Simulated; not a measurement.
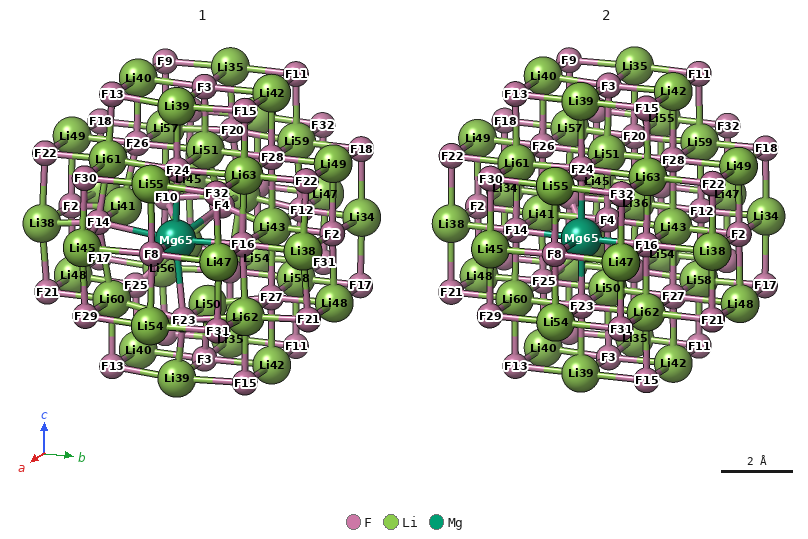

Two geometries of a defect cell of composition F32Li32Mg, drawn at one scale. One is the start of a relaxation, the other its converged end. The picture is a ball-and-stick view of the atoms within 5.0 Å of the atom that moves most (axes of the cell of the calculation (origin shifted)), seen slightly off an axis.

These are results of DFT, PBEsol, PAW, plane waves, not measurements. Set-up: plane-wave cutoff 420 eV; k-point mesh 1 × 1 × 1; mesh shifted by (0.25, 0.25, 0.25); no spin polarisation; atoms relaxed in a fixed cell; force threshold 0.03 eV/Å; at most 80 steps.

**Which of the two is the end point?**

Structure 1 is the relaxed one. After 10 geometry steps the energy has fallen by 4.663 eV per cell of the calculation. Largest force component: 2 eV/Å at the start, 0.013 eV/Å at the end. An F atom moves most: 0.71 Å along [−3 2 2]. Largest moves by element: F 0.71 Å, Li 0.59 Å, Mg 0.23 Å. The lattice vectors keep their values. Among the contacts that change: F–Li 2.012 → 2.838 Å, F–Li 2.029 → 2.835 Å, F–Li 1.993 → 2.575 Å, Li–Li 1.688 → 2.244 Å. Bonds break: F–Li (2.01 → 2.84 Å), F–Li (2.03 → 2.83 Å). Bond angles that change, for instance: F–Li–F 110.6° → 159.0°, Li–F–Mg 124.3° → 81.0°, Li–F–Li 125.9° → 99.7°. The run took 46 s on 7 threads of Arm Neoverse-V2, peak memory 1.1 GiB.

Limits of the set-up: the periodic images lie only 8.0 Å apart, so the values are limited by the cell's size.
